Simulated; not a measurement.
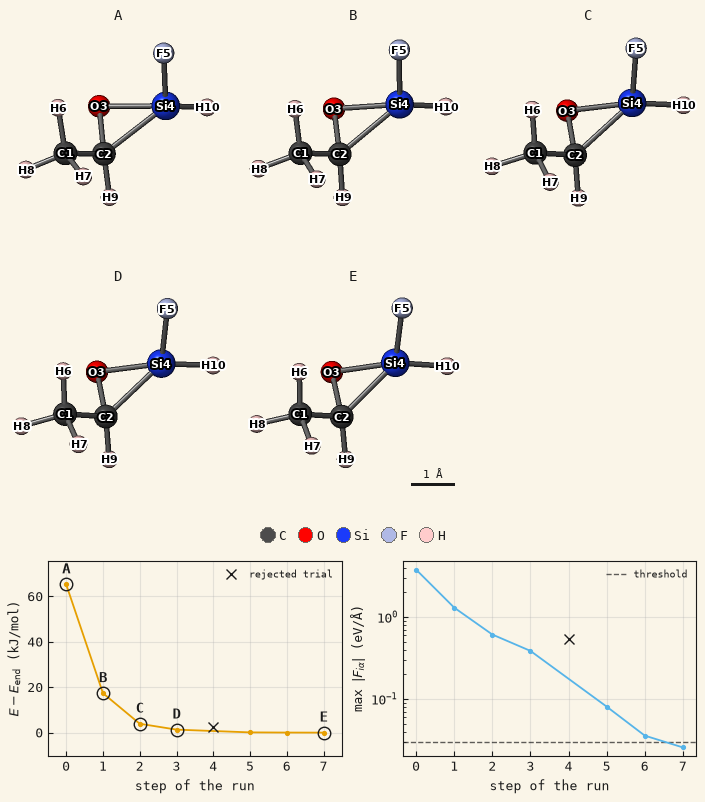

Frames of a relaxation of C2H5FOSi (coarse preliminary run), marked on the history of the run. The picture is a ball-and-stick view, seen from a free direction.

The start comes from a force field.

Level of theory: RKS PBE-D4/def2-SVP.

Input
```yaml
crystal:
  periodic: [false, false, false]
  atoms:
    - {symbol: C, position_ang: [-0.991700, -0.573400, 0.703500]}
    - {symbol: C, position_ang: [0.344200, -0.496200, 0.170900]}
    - {symbol: O, position_ang: [0.425900, -0.490800, -1.259600]}
    - {symbol: Si, position_ang: [1.080600, 0.980300, -0.691500]}
    - {symbol: F, position_ang: [-0.065500, 2.074900, -1.087200]}
    - {symbol: H, position_ang: [-1.754000, 0.023000, 0.054000]}
    - {symbol: H, position_ang: [-1.056900, -0.088900, 1.698700]}
    - {symbol: H, position_ang: [-1.343500, -1.549100, 0.760700]}
    - {symbol: H, position_ang: [1.040000, -1.078500, 0.788600]}
    - {symbol: H, position_ang: [2.404100, 1.147600, -1.135200]}
basis:
  gaussian: {orbitals: def2-SVP}
hamiltonian: {xc: pbe, dispersion: d4}
relax: {f_tol: 0.03, max_steps: 200}
```

Launched with:
```bash
dft run in.yaml --threads 4 --pin off --events-out ev --progress --plain --max-ram 10444MiB
```

> What happens along the run?

The atom that moves furthest after the best rigid fit is H7 (0.25 Å). By element the largest moves are H 0.25 Å, F 0.21 Å, O 0.18 Å, Si 0.17 Å, C 0.10 Å. Among the contacts that change: C2–O3 1.433 → 1.518 Å, Si4–H10 1.406 → 1.488 Å, C1–H8 1.039 → 1.111 Å, C1–C2 1.440 → 1.508 Å. Bond angles that change, for instance: O3–Si4–F5 103.2° → 117.0°, F5–Si4–H10 120.3° → 107.4°, O3–C2–H9 121.9° → 110.8°. The energy falls by 65.2 kJ/mol in 6 accepted moves (7 points after the start). The largest force component goes from 3.8 to 0.026 eV/Å. The line search rejected the trial step at point 4 of the run, counted from 0. From step 0 to 1: H10 moves most (0.10 Å), energy −47.9 kJ/mol. From step 1 to 2: H10 moves most (0.09 Å), energy −13.4 kJ/mol. From step 2 to 3: H7 moves most (0.05 Å), energy −2.59 kJ/mol. From step 3 to 7: H8 moves most (0.06 Å), energy −1.32 kJ/mol.

| step | E − E(0), kJ/mol | largest force component, eV/Å | note |
| --- | --- | --- | --- |
| 0 | 0.00 | 3.7795 |  |
| 1 | -47.90 | 1.2986 |  |
| 2 | -61.34 | 0.6104 |  |
| 3 | -63.93 | 0.3853 |  |
| 4 | -62.58 | 0.5433 | rejected |
| 5 | -65.14 | 0.0805 |  |
| 6 | -65.22 | 0.0357 |  |
| 7 | -65.25 | 0.0256 |  |

Timing: the run behind this (10 atoms in its input) took 9 s (wall time) on 4 threads of Arm Neoverse V1. The host was shared, and the program was a development build.
